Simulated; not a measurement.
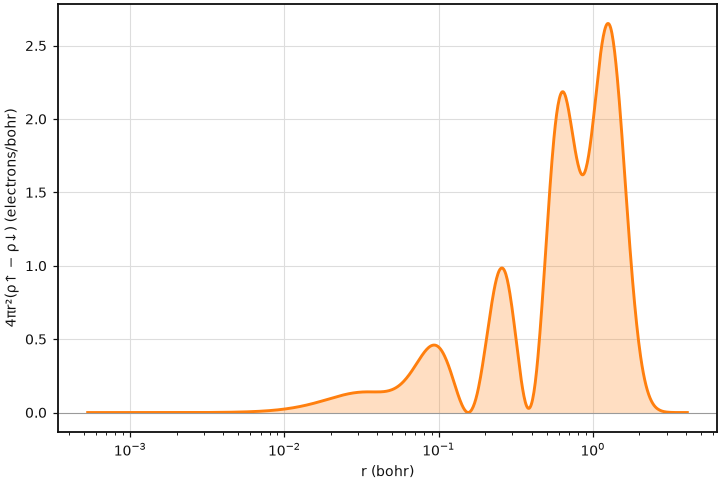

The americium ion Am¹⁴⁺; electrons: [Xe] 4f14 5d9 6s2 6p2 (high spin). Level of theory: scalar-relativistic Kohn-Sham, BLYP, spin-polarised, spherical densities, finite nucleus. Computed with the in-house radial solver.

The plot shows the radial spin density.

Q: What does the plot show?

Answer: The curve integrates to 3 unpaired electrons, held by 5d (+1) and 6p (+2). Its largest value, 2.65 electrons/bohr, lies near r = 1.3 bohr. Regions of the opposite sign are negligible.

Time and hardware: the run behind this took 0.58 s of wall time on one thread (processor not recorded).
